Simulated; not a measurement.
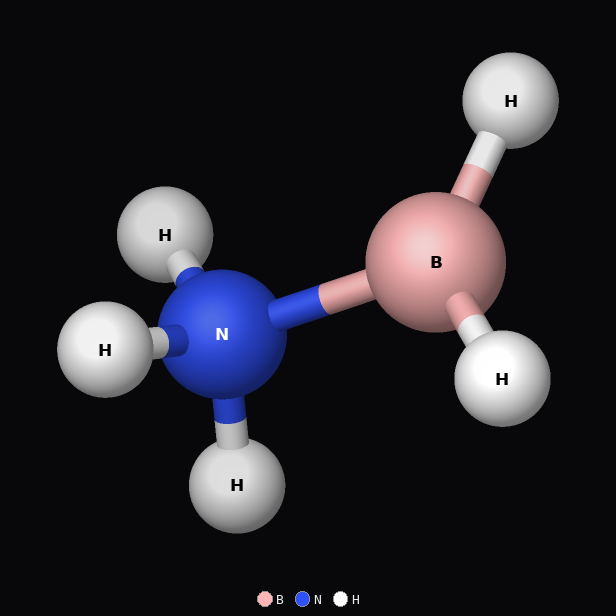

State: charge +1, singlet. The computed structure is the end point of a PBE0-D4/def2-TZVP optimisation. No frequency run is at hand to confirm it as a minimum. Properties computed with RKS PBE0-D4/def2-TZVPP.

Computed properties:

The species is BH5N(+).
- HOMO energy (Kohn–Sham orbital): −16.19 eV
- LUMO energy (Kohn–Sham orbital): −7.83 eV
- HOMO–LUMO gap: 8.37 eV
- dispersion correction: −3.3 kJ/mol

Time and hardware: the PBE0-D4/def2-TZVPP run behind this (7 atoms in its input) needed 0.85 s (wall time) on 2 threads of Arm Neoverse V2. The host was shared, and the program was a development build.
